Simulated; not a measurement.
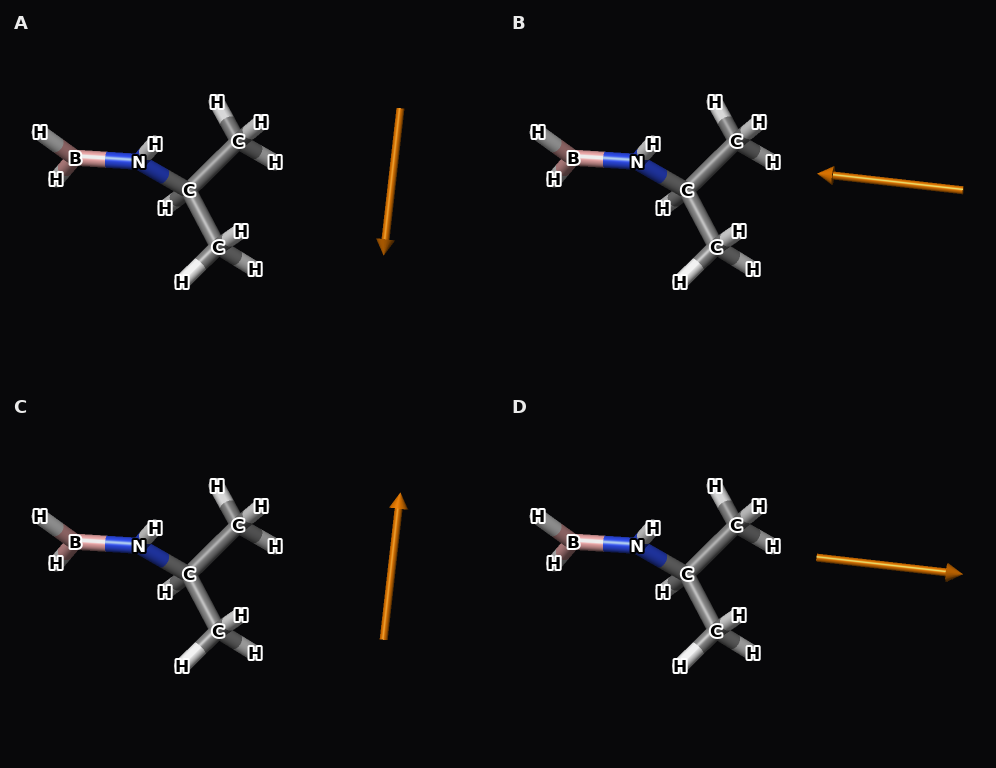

The same molecule four times, each with an arrow. The geometry was computed by an optimisation with PBE0-D4/def2-TZVP. Level of theory: RKS PBE-D4/def2-TZVPP.

**Which arrow points along the dipole moment, from the negative to the positive end?**

D. The dipole moment is 2.24 D.

Run time: the PBE-D4/def2-TZVPP single point behind this (15 atoms in its input) took 2.5 s on 4 threads of Arm Neoverse V2. The host was shared, and the program was a development build.
